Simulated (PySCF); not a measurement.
# C₅H₅F₃O₂: a tour of settings, part 2 of 2

PySCF 2.14.0. Atoms count from 0. Earlier steps stand in the parts before.

### Step 4. Spin-spin couplings: KT2/pcseg-1

The job: settings as JSON, then the geometry in Å.

```
{"job": {"kind": "j", "xc": "KT2", "basis": "pcseg-1"}, "charge": 0, "multiplicity": 1}
O     -1.386290     1.459168    -0.128674
C     -1.042726     0.150273    -0.160259
C     -1.889950    -1.048305    -0.421407
C     -0.597887    -0.863823    -1.166726
C      0.236006    -0.599070     0.053453
O      1.467517     0.089736    -0.210261
C      1.992809     0.738929     0.806529
F      3.198620     1.186801     0.477925
F      1.273234     1.820936     1.180522
F      2.131151     0.006325     1.921750
H     -0.640420     2.020613    -0.375008
H     -1.965087    -1.823364     0.332639
H     -2.804048    -0.878256    -0.972530
H     -0.330267    -0.907106    -2.197194
H      0.352924    -1.344868     0.837332
```

With the program's defaults for keys left out, this is: KT2/pcseg-1 indirect spin-spin coupling, non-relativistic, gas phase.

The program printed:

```text
coarse grid: 13960 points
cycle   1  E = -652.2370237762  dE =  2.033e+00  |g| = 1.244e+00  |ddm| = 4.133e+00
cycle   2  E = -651.6447758391  dE =  5.922e-01  |g| = 2.237e+00  |ddm| = 2.616e+00
cycle   3  E = -652.5057775727  dE = -8.610e-01  |g| = 1.601e-01  |ddm| = 1.881e+00
cycle   4  E = -652.5096472119  dE = -3.870e-03  |g| = 1.037e-01  |ddm| = 2.895e-01
cycle   5  E = -652.5118414176  dE = -2.194e-03  |g| = 2.749e-02  |ddm| = 1.218e-01
cycle   6  E = -652.5119971360  dE = -1.557e-04  |g| = 7.342e-03  |ddm| = 3.634e-02
cycle   7  E = -652.5120093598  dE = -1.222e-05  |g| = 2.130e-03  |ddm| = 1.056e-02
cycle   8  E = -652.5120102385  dE = -8.787e-07  |g| = 5.327e-04  |ddm| = 2.243e-03
final grid: 140128 points
cycle   9  E = -652.7212951357  dE = -1.454e-04  |g| = 3.892e-02  |ddm| = 7.948e-02
cycle  10  E = -652.7207451444  dE =  5.500e-04  |g| = 6.903e-02  |ddm| = 7.053e-02
cycle  11  E = -652.7215476100  dE = -8.025e-04  |g| = 4.467e-03  |ddm| = 4.660e-02
cycle  12  E = -652.7215517379  dE = -4.128e-06  |g| = 4.833e-04  |ddm| = 4.520e-03
cycle  13  E = -652.7215517695  dE = -3.163e-08  |g| = 2.350e-04  |ddm| = 5.719e-04
cycle  14  E = -652.7215517811  dE = -1.161e-08  |g| = 4.452e-05  |ddm| = 2.398e-04
cycle  15  E = -652.7215517814  dE = -2.899e-10  |g| = 2.579e-05  |ddm| = 7.142e-05
converged SCF energy = -652.7215517814

Indirect spin-spin couplings (Hz)
  i      j    bonds     total        FC       PSO       DSO        SD
  0 O    8 F    5      0.716     0.143     0.955    -0.141    -0.241
  0 O   10 H    1    -72.596   -62.801    -9.288    -0.507         -
  0 O   11 H    3     -0.040    -0.028    -0.216     0.204         -
  0 O   12 H    3      0.376     0.484    -0.125     0.017         -
  0 O   13 H    3     -3.877    -3.763    -0.261     0.146         -
  0 O   14 H    3     -0.021     0.005    -0.223     0.197         -
  1 C    8 F    4     -0.516    -0.459    -0.262     0.261    -0.055
  1 C   10 H    2     -4.162    -3.936     0.095    -0.321         -
  1 C   11 H    2     -0.789    -0.924     0.240    -0.105         -
  1 C   12 H    2     -4.392    -4.209    -0.125    -0.058         -
  1 C   13 H    2     -1.958    -1.852     0.270    -0.376         -
  1 C   14 H    2      3.761     3.515     0.273    -0.027         -
  2 C    7 F    5      1.504     1.384     0.332    -0.283     0.072
  2 C    8 F    5     -0.164    -0.027     0.031    -0.172     0.004
  2 C   10 H    3      5.849     6.129     0.350    -0.631         -
  2 C   11 H    1    168.354   167.211     0.223     0.920         -
  2 C   12 H    1    163.903   162.700     0.318     0.885         -
  2 C   13 H    2      2.389     2.499     0.333    -0.444         -
  2 C   14 H    3      1.601     1.465     0.048     0.087         -
  3 C    8 F    4     -0.280    -0.167     0.135    -0.173    -0.074
  3 C   10 H    3     -0.008     0.037     0.140    -0.185         -
  3 C   11 H    2     -0.440    -0.697     0.504    -0.246         -
  3 C   12 H    2     -0.624    -0.584     0.158    -0.198         -
  3 C   13 H    1    200.947   200.170    -0.332     1.110         -
  3 C   14 H    2      0.754     0.399     0.517    -0.162         -
  4 C    7 F    3      2.994     2.478     0.021    -0.359     0.853
  4 C    8 F    3     -1.153    -1.076    -0.064     0.148    -0.161
  4 C    9 F    3      3.937     4.596    -0.862     0.249    -0.046
  4 C   10 H    3      0.183     0.206    -0.111     0.089         -
  4 C   11 H    3      6.528     6.250     0.073     0.205         -
  4 C   12 H    3     20.934    21.010     0.421    -0.497         -
  4 C   13 H    2      1.010     0.986     0.281    -0.257         -
  4 C   14 H    1    192.193   191.560    -0.811     1.444         -
  5 O    7 F    2    -36.771   -44.383     8.422    -0.071    -0.738
  5 O    8 F    2      1.543    -4.944     9.959    -0.044    -3.428
  5 O    9 F    2      6.519    -0.555    10.595    -0.018    -3.504
  5 O   11 H    4      0.766     0.648     0.000     0.118         -
  5 O   12 H    4     -2.619    -2.712    -0.078     0.171         -
  5 O   13 H    3      0.626     0.716     0.005    -0.095         -
  5 O   14 H    2     -5.951    -5.547    -0.358    -0.046         -
  6 C    7 F    1   -221.173  -193.276   -34.918     1.736     5.284
  6 C    8 F    1   -266.840  -244.661   -30.195     1.776     6.241
  6 C    9 F    1   -265.681  -240.591   -32.504     1.756     5.658
  6 C   11 H    5     -0.157    -0.129     0.089    -0.117         -
  6 C   13 H    4     -0.557    -0.538     0.169    -0.188         -
  6 C   14 H    3     -0.041    -0.051    -0.258     0.268         -
  7 F    8 F    2     35.857    77.975   -83.973     0.068    41.786
  7 F    9 F    2     36.854    69.826   -75.305    -0.042    42.374
  7 F   11 H    6     -0.479    -0.195     0.637    -0.951     0.030
  7 F   12 H    6      0.941     1.249     0.692    -1.020     0.020
  7 F   13 H    5     -0.231    -0.051     0.447    -0.633     0.005
  7 F   14 H    4      2.091     3.055     0.564    -1.363    -0.165
  8 F    9 F    2     16.639    83.699  -108.986     0.213    41.713
  8 F   10 H    6     -1.085    -1.738    -2.374     2.830     0.198
  8 F   11 H    6     -0.172     0.111     0.295    -0.549    -0.029
  8 F   12 H    6     -0.598    -0.275     0.470    -0.792    -0.001
  8 F   13 H    5     -0.617    -0.253     0.495    -0.832    -0.027
  8 F   14 H    4      2.457     2.459     0.741    -0.501    -0.241
  9 F   11 H    6      0.221     0.289     0.032    -0.087    -0.014
  9 F   12 H    6     -0.452    -0.128     0.607    -0.910    -0.020
  9 F   13 H    5     -0.160     0.295     0.576    -1.038     0.007
  9 F   14 H    4     -0.697    -1.048    -1.119     1.789    -0.319
 10 H   12 H    4     -1.438    -0.744     1.334    -2.028         -
 10 H   13 H    4      0.510     0.707     0.279    -0.476         -
 10 H   14 H    4     -0.628    -0.082     1.009    -1.555         -
 11 H   12 H    2     -2.426    -1.762     2.120    -2.784         -
 11 H   13 H    3     -2.313    -1.564     1.608    -2.357         -
 11 H   14 H    4      2.661     1.931    -1.088     1.818         -
 12 H   13 H    3      1.542     1.832     0.609    -0.899         -
 12 H   14 H    4     -1.002    -0.421     1.193    -1.774         -
 13 H   14 H    3     -2.706    -2.088     1.474    -2.092         -
```

Wall time 83 s (1 thread, shared host).

The basis is not made for couplings: without tight functions at the nuclei these values are rough.

A choice of the couplings up to four bonds, sorted by the number of bonds, with means over like pairs; isotopes 13C, 19F, 1H, 17O:

| pair | bonds | J (Hz) | Fermi contact (Hz) | dihedral (°) |
| --- | --- | --- | --- | --- |
| C6–F7 | 1 | -251.2 | -226.2 | – |
| C3–H13 | 1 | 200.9 | 200.2 | – |
| C4–H14 | 1 | 192.2 | 191.6 | – |
| C2–H11 | 1 | 168.4 | 167.2 | – |
| C2–H12 | 1 | 163.9 | 162.7 | – |
| O0–H10 | 1 | -72.6 | -62.8 | – |
| F7–F8 | 2 | 29.8 | 77.2 | – |
| O5–F7 | 2 | -9.6 | -16.6 | – |
| O5–H14 | 2 | -6.0 | -5.5 | – |
| C1–H12 | 2 | -4.4 | -4.2 | – |
| C1–H10 | 2 | -4.2 | -3.9 | – |
| C1–H14 | 2 | 3.8 | 3.5 | – |
| H11–H12 | 2 | -2.4 | -1.8 | – |
| C2–H13 | 2 | 2.4 | 2.5 | – |
| C1–H13 | 2 | -2.0 | -1.9 | – |
| C4–H12 | 3 | 20.9 | 21.0 | – |
| C4–H11 | 3 | 6.5 | 6.2 | – |
| C2–H10 | 3 | 5.8 | 6.1 | -152 |
| O0–H13 | 3 | -3.9 | -3.8 | 5 |
| H13–H14 | 3 | -2.7 | -2.1 | -118 |
| H11–H13 | 3 | -2.3 | -1.6 | 121 |
| C4–F7 | 3 | 1.9 | 2.0 | – |
| C2–H14 | 3 | 1.6 | 1.5 | – |
| H12–H13 | 3 | 1.5 | 1.8 | -24 |
| H11–H14 | 4 | 2.7 | 1.9 | – |
| O5–H12 | 4 | -2.6 | -2.7 | – |
| H10–H12 | 4 | -1.4 | -0.7 | – |
| F7–H14 | 4 | 1.3 | 1.5 | – |
| H12–H14 | 4 | -1.0 | -0.4 | – |

The spin-dipole term was solved for some atoms only; pairs without it lack that part.

The response was solved for the nuclei of F, H alone, so couplings that need other nuclei can be missing.

Quadrupole couplings from the field gradients of the same density:

```
atom  isotope  eQq/h (MHz)     η
  O0      17O         11.4  0.92
  O5      17O        -11.1  0.88
```

Joined with the shifts from before (PBE0/IGLO-II, unscaled), the couplings predict the line list below for 300 MHz.

1H NMR δ 3.12 (tqd, J = 2.7, 1.3, 1.0 Hz, 1H), 2.05 (td, J = 2.5, 1.5 Hz, 1H), 1.80 (dt, J = 2.4, 1.3 Hz, 1H), 1.62 (br s, 1H), 0.39 (q, J = 2.5 Hz, 1H).

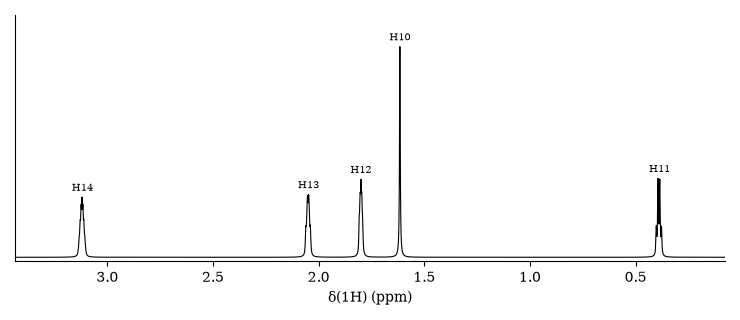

Simulated proton spectrum at 300 MHz, by exact diagonalisation of each spin system; lines 1.2 Hz wide, exchangeable protons uncoupled.

### Step 5. Spin-spin couplings: HSE06/6-31G

The job, as its differences from that of step 4:

```diff
@@ -1,2 +1,2 @@
-{"job": {"kind": "j", "xc": "KT2", "basis": "pcseg-1"}, "charge": 0, "multiplicity": 1}
+{"job": {"kind": "j", "xc": "HSE06", "basis": "6-31G", "scf": {"max_cycle": 1}}, "charge": 0, "multiplicity": 1}
 O     -1.386290     1.459168    -0.128674
```

Level: HSE06/6-31G indirect spin-spin coupling, non-relativistic, gas phase.

The program printed:

```text
final grid: 140128 points
cycle   1  E = -642.3445140031  dE =  2.417e+00  |g| = 1.135e+00  |ddm| = 4.199e+00
SCF not converged, last energy = -642.3445140031
```

Wall time 11 s (1 thread, shared host).

**What went wrong.** The cap of 1 cycle ended the SCF at a gradient of 1.1e+00. The remedy is to raise the cap. Numbers printed on the way are no properties of the molecule.

### Step 6. Shielding tensors: PBE0/6-31G

The job, as its differences from that of step 5:

```diff
@@ -1,2 +1,2 @@
-{"job": {"kind": "j", "xc": "HSE06", "basis": "6-31G", "scf": {"max_cycle": 1}}, "charge": 0, "multiplicity": 1}
+{"job": {"kind": "nmr", "xc": "PBE0", "basis": "6-31G", "pop": false, "scf": {"guess": "atom"}, "grid": 4}, "charge": 0, "multiplicity": 1}
 O     -1.386290     1.459168    -0.128674
```

Level: GIAO PBE0/6-31G NMR shielding, non-relativistic, gas phase.

The program printed:

```text
final grid: 364608 points
cycle   1  E = -642.2798903370  dE =  3.341e+00  |g| = 1.138e+00  |ddm| = 4.501e+00
cycle   2  E = -642.1587165631  dE =  1.212e-01  |g| = 1.428e+00  |ddm| = 2.368e+00
cycle   3  E = -642.5522748658  dE = -3.936e-01  |g| = 1.034e-01  |ddm| = 1.318e+00
cycle   4  E = -642.5545943173  dE = -2.319e-03  |g| = 3.698e-02  |ddm| = 1.638e-01
cycle   5  E = -642.5548995967  dE = -3.053e-04  |g| = 1.094e-02  |ddm| = 5.522e-02
cycle   6  E = -642.5549245390  dE = -2.494e-05  |g| = 2.997e-03  |ddm| = 1.424e-02
cycle   7  E = -642.5549263504  dE = -1.811e-06  |g| = 4.813e-04  |ddm| = 3.867e-03
cycle   8  E = -642.5549263995  dE = -4.902e-08  |g| = 1.803e-04  |ddm| = 7.745e-04
cycle   9  E = -642.5549264060  dE = -6.526e-09  |g| = 3.879e-05  |ddm| = 2.072e-04
cycle  10  E = -642.5549264062  dE = -2.692e-10  |g| = 1.182e-05  |ddm| = 5.995e-05
converged SCF energy = -642.5549264062

GIAO shielding tensors (ppm)
atom      isotropic    diamagn.    paramagn.     s11        s22        s33       span
  0 O      328.067     390.342     -62.275    276.562    306.341    401.299    124.738
  1 C      150.592     241.914     -91.322    117.703    140.433    193.639     75.937
  2 C      179.873     259.326     -79.453    165.330    174.776    199.513     34.183
  3 C      189.494     261.918     -72.425    154.842    205.086    208.553     53.711
  4 C      134.125     247.399    -113.273     97.756    113.590    191.030     93.274
  5 O      220.479     401.523    -181.044    193.239    202.450    265.749     72.511
  6 C       72.747     238.104    -165.357     65.035     69.467     83.739     18.704
  7 F      253.295     469.575    -216.281    183.034    216.666    360.184    177.149
  8 F      243.419     475.989    -232.570    166.023    195.257    368.977    202.954
  9 F      258.119     473.437    -215.318    171.173    239.427    363.758    192.585
 10 H       31.932      30.024       1.908     21.784     30.731     43.280     21.497
 11 H       31.976      31.219       0.757     25.743     29.203     40.981     15.238
 12 H       31.124      31.315      -0.192     26.262     27.281     39.828     13.566
 13 H       30.743      32.051      -1.307     25.482     28.772     37.976     12.494
 14 H       29.424      29.385       0.039     22.216     30.834     35.222     13.005
```

Wall time 89 s (1 thread, shared host).

In short: δ C6 129.0, C4 67.6, C1 51.1, C2 21.9, H14 3.65, H13 2.33 ppm.

### Step 7. Comparing the runs: NMR shifts

Shifts (ppm) of some atoms, chosen among heavy atoms and hydrogens apart, means over like atoms, with basis size and wall time:

```csv
run,C4,C1,H14,H11,O5,O0,F7,functions,time
PBE0/IGLO-II,70.9,56.8,3.12,0.39,126.5,9.2,-65.5,250,1.8 min
PBE0/6-31G,67.6,51.1,3.65,1.09,100.6,-7.0,-81.0,100,89 s
```

### Step 8. Summary of results

This closing draws on all 2 parts.

| quantity | value |
| --- | --- |
| 13C shifts against TMS (PBE0/IGLO-II) | 131.3, 70.9, 56.8, 21.8, 10.6 ppm |
| 1H shifts against TMS (PBE0/IGLO-II) | 3.12, 2.05, 1.80, 1.62, 0.39 ppm |
| 17O shifts against H2O (PBE0/IGLO-II) | 126.5, 9.2 ppm |
| 19F shifts against CFCl3 (PBE0/IGLO-II, means over atoms taken as alike) | -65.5 ppm |
| lowest singlet (BP86/pcSseg-0) | 6.77 eV (183 nm), f = 0.001 |
| lowest triplet | 6.39 eV |
| largest coupling of the table (KT2/pcseg-1) | 1J(C,F) C6–F7, -251.2 Hz |
| range of the shift of O5 | 100.6 to 126.5 ppm |
| property runs in this session | 5, of which 1 failed and 0 gave unsound results |

**Reading.** Single values in the summary come from the first run of each kind that ended normally (PBE0/IGLO-II; BP86/pcSseg-0; KT2/pcseg-1), which need not be the best level. At PBE0/IGLO-II: The largest span, 190 ppm, is at F7, F8, F9, where the paramagnetic term is -226 ppm. States above −ε(HOMO) lie where TDDFT describes them poorly and they hang on the basis; the brightest is among them. The basis of BP86/pcSseg-0 has no diffuse functions, so Rydberg states are missing and the high states are unreliable. In the run at KT2/pcseg-1, the largest coupling of the table is C6–F7 (mean over like pairs), -251.2 Hz, of which the Fermi-contact term gives -226.2 Hz. Couplings across rotatable bonds belong to this one conformer; where others are populated, the observed values are averages. Density functionals describe couplings to fluorine poorly, F–F couplings above all, so those rows are rough. Across the 2 runs the shift of O5 moves most, between 100.6 (PBE0/6-31G) and 126.5 ppm (PBE0/IGLO-II). Part of that comes from the computed reference. Couplings from bases without tight functions are rough.
